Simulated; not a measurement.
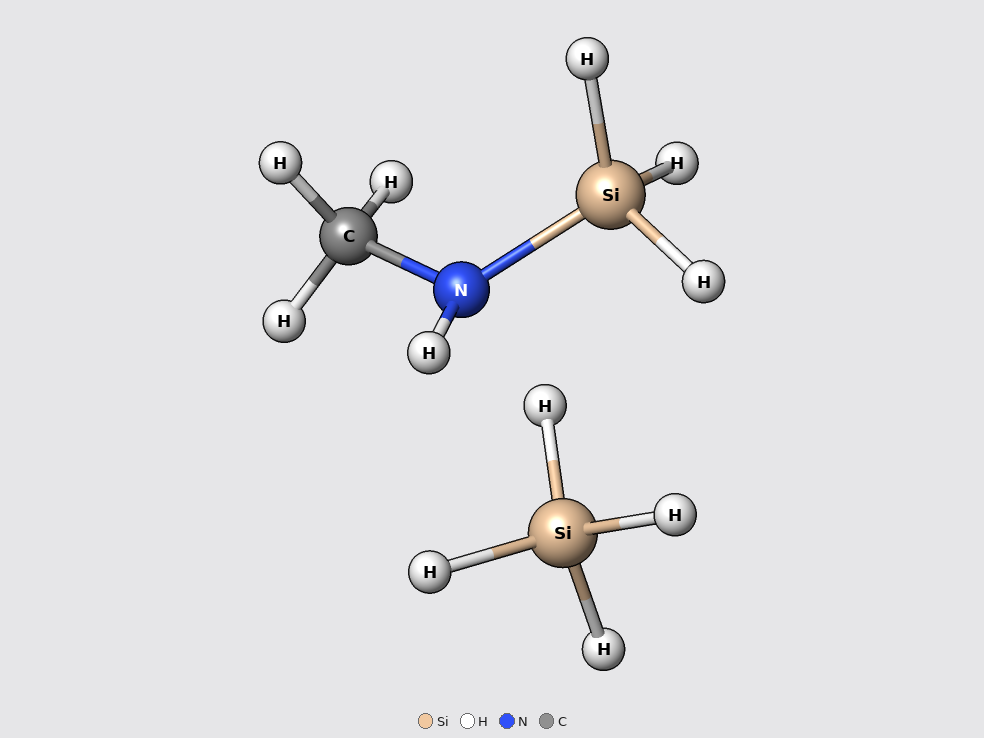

Harmonic vibrations computed with RKS PBE0-D4/def2-TZVP at a stationary point of the same level.

**Minimum or transition state?**

A minimum: no imaginary frequency, and the lowest mode lies at 56 cm⁻¹.

**List the wavenumbers.**

39 modes: 56, 64, 83, 97, 146, 152, 229, 257, 270, 486, 680, 696, 800, 896, 905, 908, 920, 959, 971, 972, 982, 1103, 1145, 1150, 1404, 1458, 1485, 1513, 2173, 2210, 2220, 2233, 2236, 2245, 2250, 3008, 3075, 3109, 3615 cm⁻¹.

Timing: a run of the PBE0-D4/def2-TZVP vibrational analysis behind this (15 atoms in its input) needed 2 min (wall time) on 8 threads of Arm Neoverse V1. The host was shared with other jobs. The program was a development build.
